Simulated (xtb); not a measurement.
# C₂H₅Al: energy and gradient calculation

C₂H₅Al, SMILES [CH2]1[CH2][AlH]1, computed with GFN-FF (xtb 6.7.1 later snapshot).

The geometry comes from this level: GFN2-xTB.

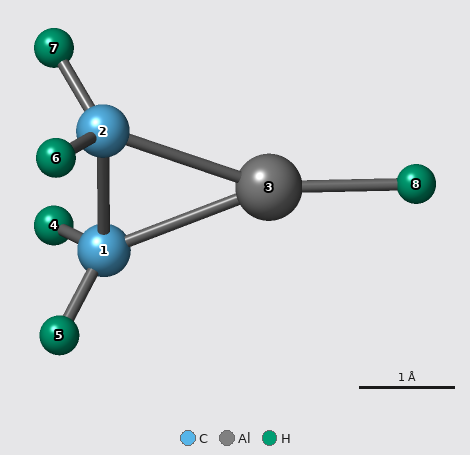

Figure 1. The structure (ball-and-stick view, seen at a tilt; atoms are numbered from 1 in the order of the input). Sticks mark near contacts. Bond lengths as drawn: Al–C 1.93 Å, Al–H 1.55 Å, C–C 1.67 Å and C–H 1.09 Å.

Input (mol.xyz)
```
8

C     -0.77160     0.18125    -0.46187
C      0.78943     0.46169     0.06272
Al    -0.03438    -1.15791     0.71955
H     -0.82742     0.10978    -1.54810
H     -1.44811     0.97657    -0.14828
H      0.87110     1.40115     0.60884
H      1.49088     0.50212    -0.77074
H     -0.06991    -2.47465     1.53788
```

Hardware: 1 thread of Arm Neoverse V1, 24 GiB of memory available, shared host.

Launched with:
```bash
xtb mol.xyz --gfnff --grad -P 1 > out.txt 2> xtb.err
```

Log
```
* xtb version 6.7.1
   ID    Z sym.   atoms
    1    6 C      1, 2
    2   13 Al     3
    3    1 H      4-8

           -------------------------------------------------
          |                Calculation Setup                |
           -------------------------------------------------

          program call               : xtb mol.xyz --gfnff --grad -P 1
          coordinate file            : mol.xyz
          omp threads                :                     1

          ==================== Thresholds ====================
          CN  :   150.00000
          rep :   500.00000
          disp:  2500.00000
          HB1 :   250.00000
          HB2 :   450.00000

          Pauling EN used:
          Z : 1  EN :  2.20
          Z : 6  EN :  2.55
          Z :13  EN :  1.61
          electric field strengths (au): 0.000

           -------------------------------------------------
          |           Force Field Initialization            |
           -------------------------------------------------

          distances ...
          ----------------------------------------
          generating topology and atomic info file ...
          pair mat ...
          computing topology distances matrix with Floyd-Warshall algo ...
          making topology EEQ charges ...
          #fragments for EEQ constrain: 1
          ----------------------------------------
          generating topology and atomic info file ...
          pair mat ...
          computing topology distances matrix with Floyd-Warshall algo ...
          making topology EEQ charges ...
          #fragments for EEQ constrain: 1
          rings ...
          # BATM   16
          # H in HB   5

  atom   neighbors  erfCN metchar sp-hybrid imet pi  qest     coordinates
    1  C       3    3.46   0.00         2    0    1  -0.071   -1.458113    0.342513   -0.872808
    2  C       3    3.46   0.00         2    0    1  -0.071    1.491806    0.872468    0.118524
    3  Al      3    2.77   0.05         2    1    0   0.075   -0.064969   -2.188133    1.359752
    4  H       1    0.97   0.00         0    0    0   0.021   -1.563597    0.207454   -2.925485
    5  H       1    0.97   0.00         0    0    0   0.021   -2.736531    1.845450   -0.280209
    6  H       1    0.97   0.00         0    0    0   0.021    1.646140    2.647790    1.150541
    7  H       1    0.97   0.00         0    0    0   0.021    2.817355    0.948869   -1.456488
    8  H       1    0.96   0.01         0    0    0  -0.017   -0.132111   -4.676411    2.906172

          #atoms :   8
          #bonds :   8
          #angl  :   9
          #tors  :   16
          #nmol  :   1
          #optfrag :   1
           -------------------------------------------------
          |                   G F N - F F                   |
          |          A general generic force-field          |
          |                  Version 1.0.3                  |
           -------------------------------------------------
          Number of HB bonds (bound hydrogen)     5
          Number of HB bonds (unbound hydrogen)   0
          Number of XB bonds                      0

 E+G (total)                   0 d,  0 h,  0 min,  0.000 sec
 distance/D3 list               ...        0 min,  0.000 sec (  1.295%)
 non bonded repulsion           ...        0 min,  0.000 sec (  5.277%)
 dCN                            ...        0 min,  0.000 sec (  3.265%)
 EEQ energy and q               ...        0 min,  0.000 sec ( 15.712%)
 D3                             ...        0 min,  0.000 sec (  8.846%)
 EEQ gradient                   ...        0 min,  0.000 sec (  6.068%)
 bonds                          ...        0 min,  0.000 sec ( 16.057%)
 bend and torsion               ...        0 min,  0.000 sec ( 12.444%)
 bonded ATM                     ...        0 min,  0.000 sec (  2.727%)
 HB/XB (incl list setup)        ...        0 min,  0.000 sec ( 17.105%)

         :::::::::::::::::::::::::::::::::::::::::::::::::::::
         ::                     SUMMARY                     ::
         :::::::::::::::::::::::::::::::::::::::::::::::::::::
         :: total energy              -1.134738960346 Eh    ::
         :: gradient norm              0.252461603591 Eh/a0 ::
         ::.................................................::
         :: bond energy               -1.208456263659 Eh    ::
         :: angle energy               0.007992715662 Eh    ::
         :: torsion energy             0.005482059330 Eh    ::
         :: repulsion energy           0.066491455633 Eh    ::
         :: electrostat energy        -0.003653210827 Eh    ::
         :: dispersion energy         -0.002615691787 Eh    ::
         :: HB energy                  0.000000000000 Eh    ::
         :: XB energy                  0.000000000000 Eh    ::
         :: bonded atm energy          0.000019975301 Eh    ::
         :: external energy            0.000000000000 Eh    ::
         :: add. restraining           0.000000000000 Eh    ::
         :: total charge              -0.000000000000 e     ::
         :::::::::::::::::::::::::::::::::::::::::::::::::::::

           -------------------------------------------------
          |                Property Printout                |
           -------------------------------------------------

molecular dipole:
                 x           y           z       tot (Debye)
 q only:       -0.001      -0.044       0.027       0.131

           -------------------------------------------------
          | TOTAL ENERGY               -1.134738960346 Eh   |
          | GRADIENT NORM               0.252461603591 Eh/α |
           -------------------------------------------------
########################################################################
[WARNING] Runtime exception occurred
-1- gfnff_setup: Could not read topology file.
########################################################################

------------------------------------------------------------------------
------------------------------------------------------------------------
 total:
 *  cpu-time:     0 d,  0 h,  0 min,  0.003 sec
 * ratio c/w:     1.000 speedup
 SCF:
 *  cpu-time:     0 d,  0 h,  0 min,  0.000 sec
 * ratio c/w:     0.999 speedup
```

Results in brief

```csv
quantity,value
outcome,converged
total energy,−1.134739 hartree
dispersion energy,−0.002616 hartree
largest force,8.690 eV/Å
dipole moment,0.13 D
peak memory,0.073 GiB
```
